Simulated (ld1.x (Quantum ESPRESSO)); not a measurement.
**Pseudopotential generation for gallium: TM, LDA (PW92)**

Do these settings give a usable potential? It is generated, then checked for transferability, scattering, ghosts and hardness.

Program: ld1.x (Quantum ESPRESSO) 7.5. Reference atom: LDA (PW92), scalar-relativistic, spherical and spin-unpolarised. All values are calculated.

### Step 1. Settings

Typed settings, in words:

- element: gallium (Ga, Z = 31)
- type: norm-conserving Troullier–Martins (Kleinman–Bylander form)
- frozen core: [Ar] 3d10
- valence charge: 3
- reference configuration: 4s2 4p1
- partial waves: 4s (bound): rc 1.70 bohr; 4p (bound): rc 1.75 bohr; 4d channel at 0.05 Ry: rc 1.75 bohr
- local potential: the d channel
- core correction: Bessel-smoothed model core inside 1.45 bohr

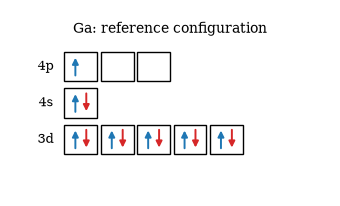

The outer shells as boxes. The arrows follow Hund's rule for the drawing; the calculation itself is spin-unpolarised.

An earlier all-electron run gives the scale for the radii.

All-electron outer shells of the reference configuration (LDA (PW92), scalar-relativistic, ld1.x):

```tsv
shell	level (eV)	outermost node (bohr)	outermost maximum (bohr)
3p	-98.66	0.24	0.56
3d	-19.41	–	0.53
4s	-9.17	0.81	1.87
4p	-2.73	0.87	2.53
```

### Step 2. The generation run

Input file Ga.in:

```
 &input
   title='Ga', zed=31., rel=1, dft='PW', iswitch=3,
   config='[Ar] 3d10 4s2 4p1 4d-2',
   nld=3, rlderiv=1.90, eminld=-3.0, emaxld=5.0, deld=0.02
 /
 &inputp
   pseudotype=2, tm=.true., lloc=2,
   nlcc=.true., new_core_ps=.true., rcore=1.45,
   file_pseudopw='Ga.UPF', file_wfcaegen='ae.wfc', file_wfcncgen='nc.wfc', file_beta='beta', file_chi='chi'
 /
3
4S  1  0   2.00   0.00  1.70  1.70  0.0
4P  2  1   1.00   0.00  1.75  1.75  0.0
4D  3  2  -2.00   0.05  1.75  1.75  0.0
 &test
   configts(1)='4s2 4p1'
 /
```

On the command line:

```sh
$ ld1.x < Ga.in > Ga.out
```

Output in Ga.out (without the banner and most projector matrices):

```text
     Program LD1 v.7.5
     --------------------------- All-electron run ----------------------------

     Ga
     scalar relativistic calculation

     atomic number is 31.00
     dft =PW   lsd =0 sic =0 latt =0  beta=0.20 tr2=1.0E-14
     Exchange-correlation= PW
                           (   1   4   0   0   0   0   0)
     mesh =1205 r(mesh) = 101.09016 a.u. xmin = -7.00 dx = 0.01250
     1 Ry =  13.60569312 eV, c = 137.03599908

     n l     nl                  e(Ry)          e(Ha)          e(eV)
     1 0     1S 1( 2.00)      -750.4709      -375.2355    -10210.6771
     2 0     2S 1( 2.00)       -92.6127       -46.3063     -1260.0596
     2 1     2P 1( 6.00)       -80.7168       -40.3584     -1098.2081
     3 0     3S 1( 2.00)       -10.8363        -5.4181      -147.4352
     3 1     3P 1( 6.00)        -7.2513        -3.6257       -98.6593
     3 2     3D 1(10.00)        -1.4264        -0.7132       -19.4071
     4 0     4S 1( 2.00)        -0.6740        -0.3370        -9.1703
     4 1     4P 1( 1.00)        -0.2009        -0.1004        -2.7331

     final scf error:  1.6E-15 reached in  29 iterations

     Etot =   -3882.243583 Ry,   -1941.121791 Ha,  -52820.614817 eV

     Ekin =    3946.704062 Ry,    1973.352031 Ha,   53697.644309 eV
     Encl =   -9361.625946 Ry,   -4680.812973 Ha, -127371.409759 eV
     Eh   =    1677.888875 Ry,     838.944438 Ha,   22828.841128 eV
     Exc  =    -145.210573 Ry,     -72.605287 Ha,   -1975.690495 eV

     normalization and overlap integrals

     s(1S/1S) =  1.000000  <r> =   0.0487  <r2> =    0.0032  r(max) =   0.0319
     s(2S/2S) =  1.000000  <r> =   0.2182  <r2> =    0.0562  r(max) =   0.1833
     s(2P/2P) =  1.000000  <r> =   0.1909  <r2> =    0.0447  r(max) =   0.1464
     s(3S/3S) =  1.000000  <r> =   0.6531  <r2> =    0.4929  r(max) =   0.5647
     s(3P/3P) =  1.000000  <r> =   0.6800  <r2> =    0.5460  r(max) =   0.5647
     s(3D/3D) =  1.000000  <r> =   0.8111  <r2> =    0.8645  r(max) =   0.5305
     s(4S/4S) =  1.000000  <r> =   2.3302  <r2> =    6.3244  r(max) =   1.8748
     s(4P/4P) =  1.000000  <r> =   3.3751  <r2> =   13.7520  r(max) =   2.5307

     ------------------------ End of All-electron run ------------------------

     --------------------- Generating NC pseudopotential ---------------------

      Generating local pot.: lloc=2, matching radius rcloc =   1.7500

      Computing core charge for nlcc:

       r > 1.46 : true rho core
      Core charge pseudized with two Bessel functions
      Integrated core pseudo-charge :   8.91

      Wfc   4S  rcut= 1.718  Using Troullier-Martins method

      Wfc   4P  rcut= 1.761  Using Troullier-Martins method

     ------------------- End of pseudopotential generation -------------------

     [... the all-electron block is printed once more ...]


     Computing logarithmic derivative in   1.91034
     Computing logarithmic derivative in   1.91034
     Computing the partial wave expansion
     R is outside the sphere for l=    0 j= 0.00
     R is outside the sphere for l=    1 j= 0.00
       no projector for channel:   2

     ---------------------- Testing the pseudopotential ----------------------

     Ga
     scalar relativistic calculation

     atomic number is 31.00   valence charge is  3.00
     dft =PW   lsd =0 sic =0 latt =0  beta=0.20 tr2=1.0E-14
     mesh =1205 r(mesh) = 101.09016 xmin = -7.00 dx = 0.01250

     n l     nl             e AE (Ry)        e PS (Ry)    De AE-PS (Ry)
     1 0     4S   1( 2.00)       -0.67400       -0.67400        0.00000
     2 1     4P   1( 1.00)       -0.20088       -0.20088       -0.00000

     eps = 1.9E-17  iter =  4

     Etot =   -3882.243583 Ry,   -1941.121791 Ha,  -52820.614817 eV
     Etotps =   -17.885985 Ry,      -8.942992 Ha,    -243.351222 eV

     Ekin =       1.482883 Ry,       0.741441 Ha,      20.175644 eV
     Encl =      -3.043303 Ry,      -1.521651 Ha,     -41.406241 eV
     Ehrt =       3.075150 Ry,       1.537575 Ha,      41.839552 eV
     Ecxc =     -15.326714 Ry,      -7.663357 Ha,    -208.530562 eV
     (Ecc =     -13.496658 Ry,      -6.748329 Ha,    -183.631390 eV)
     Epseu=      -4.074002 Ry,      -2.037001 Ha,     -55.429615 eV

     ---------------------- End of pseudopotential test ----------------------
```

It took 2.1 s on 1 thread of Neoverse-V2, shared host. This counts the later configuration tests of the new file too.

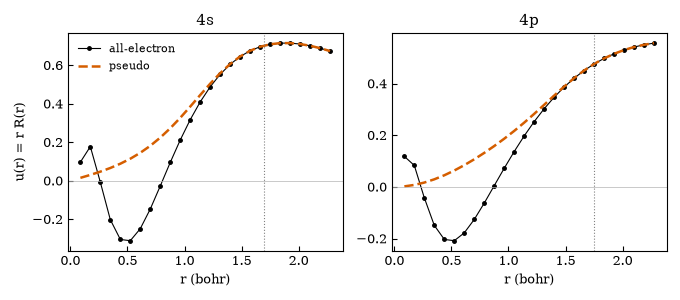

All-electron and pseudo partial waves (4s, 4p), with the matching radii dotted. The curves join 26 sampled radii, too few to resolve the innermost nodes.

[end of part 1 of 2]
